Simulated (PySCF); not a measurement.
## A study: C₂HBr₂O, charge +1, SMILES `[O+]#CC(Br)Br`

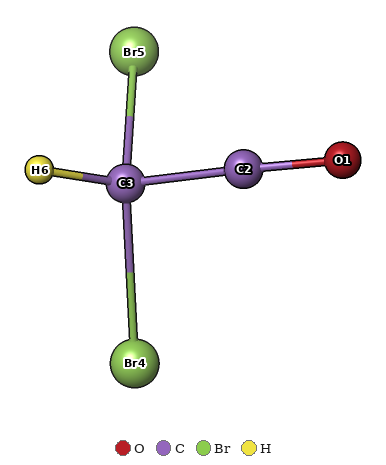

The molecule, with its atoms numbered as below. No frequency check shows the geometry to be a minimum.

Cartesian coordinates (Å):

```
O1       0.0026    2.5770   -0.2851
C2       0.0012    1.5829    0.2225
C3      -0.0004    0.2772    0.7160
Br4      1.6887   -0.4564   -0.0736
Br5     -1.6895   -0.4551   -0.0737
H6      -0.0005    0.1250    1.8029
```

### 1. Bonding charge

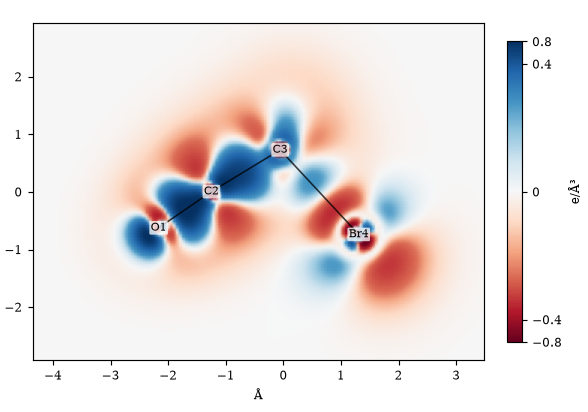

Deformation density (molecule less spherical, spin-averaged free atoms) in the plane of O1, C2, C3 and Br4; colour scale in e/Å³, logarithmic beyond ±0.1; blue: gain, red: loss.

Method: LDA (SVWN)/6-311G**; geometry: GFN2-xTB; program: PySCF.

> How much density has each bond in this plane gained at its critical point, relative to the free atoms?

O1–C2: +0.84 e/Å³ at the bond critical point (bond length 1.12 Å, Mayer order 2.5). C2–C3: +0.47 e/Å³ at the bond critical point (bond length 1.40 Å, Mayer order 1.1). C3–Br4: +0.09 e/Å³ at the bond critical point (bond length 2.00 Å, Mayer order 1.0). In all, 1.1 electrons gather in the regions of gain relative to the promolecule of neutral atoms (the regions of loss give up this much and the cation's charge besides). A small or negative value marks a very polar bond, one between electron-rich atoms, whose free-atom densities already overlap strongly, a long bond to a heavier atom, or a closed-shell contact such as a hydrogen bond.

> Where do the Hirshfeld charges lie?

The highest Hirshfeld charge is on C2 (+0.33 e), the lowest on C3 (+0.04 e).

```
atom  charge (e)
  O1       +0.10
  C2       +0.33
  C3       +0.04
 Br4       +0.20
 Br5       +0.20
  H6       +0.13
```

### 2. Electrostatic potential

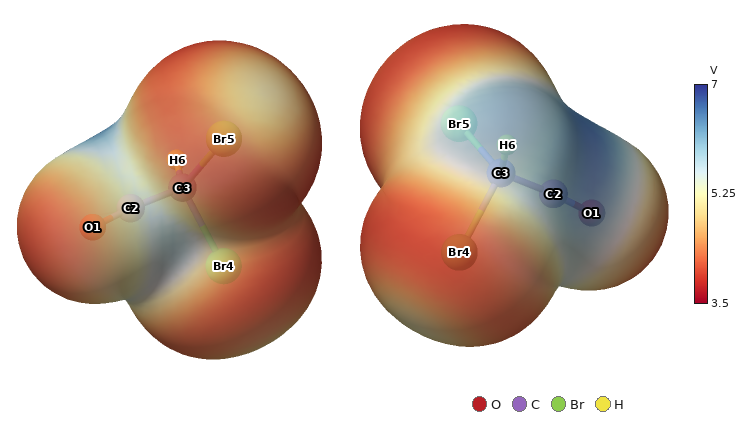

Electrostatic potential on the surface of electron density 0.001 a.u. (back view left, front view right).

> Where are the extremes of the potential on the surface?

Highest: 6.73 V, about equally far (1.8 Å) from C2 and H6, over C3 (2.1 Å). Further maxima include 5.29 V, 1.9 Å from Br5. Lowest: 3.95 V, 2.2 Å from Br5, and at like points elsewhere. The surface is sampled at points, so like sites can differ by a few per cent and only the strongest of them is named.

> What volume does the surface enclose?

About 115 Å³.

### 3. Excited states

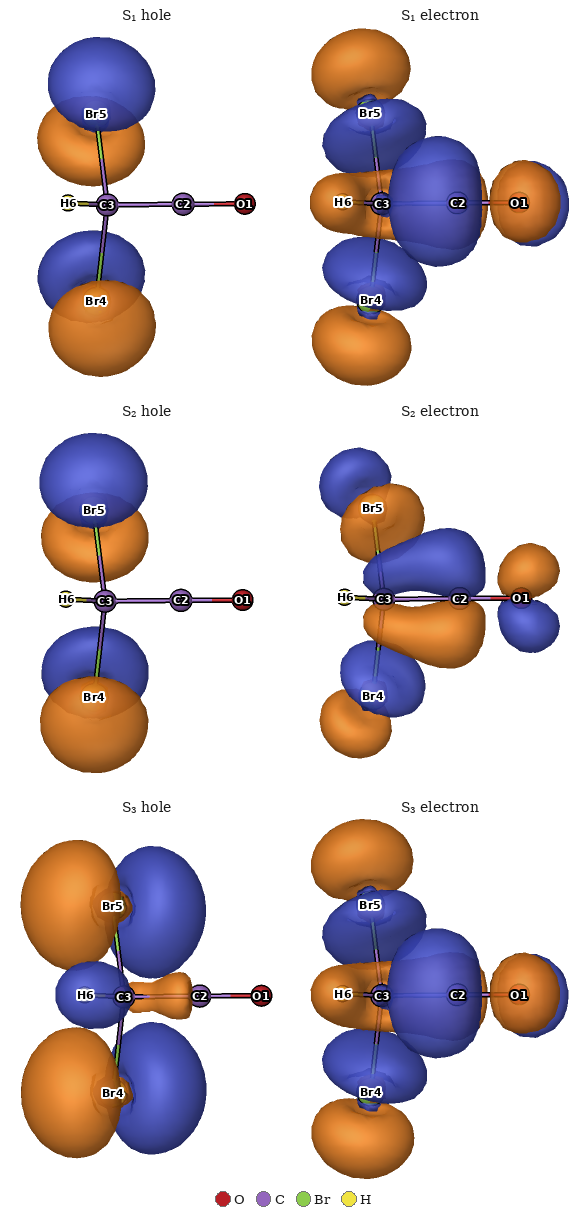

Leading natural transition orbitals (full linear response singlet states).

Method: B3LYP/6-311G**; geometry: GFN2-xTB; program: PySCF. Without diffuse functions Rydberg states are missing, so the states' numbers hold for this basis only.

> Describe these excited states.

By state:
- S₁: 3.40 eV (365 nm), f = 0.009; the leading pair carries 93 %; hole on Br4 and Br5 (48 % each), electron on C2 (29 %), O1 (19 %) and Br4 and Br5 (18 % each); their centroids lie 1.2 Å apart.
- S₂: 3.53 eV (351 nm), f = 0.000 (very weak); the leading pair carries 74 %; hole on Br4 and Br5 (48 % each), electron on C2 (29 %), Br4 and Br5 (19 % each) and O1 (19 %) (shares are of the whole state, not of the leading pair alone); their centroids lie 1.2 Å apart; S₃ lies within 0.1 eV of it.
- S₃: 3.62 eV (342 nm), f = 0.005; the leading pair carries 75 %; hole on Br4 and Br5 (46 % each), electron on C2 (28 %), Br4 and Br5 (19 % each) and O1 (18 %) (shares are of the whole state, not of the leading pair alone); their centroids lie 1.2 Å apart; S₂ and S₄ lie within 0.1 eV of it.

Of two timed runs behind this (inputs of 6 atoms), the shorter needed 23 s of wall time and the longer 11 min, on one thread of Arm Neoverse V1. The hosts were shared, so the times are rough.
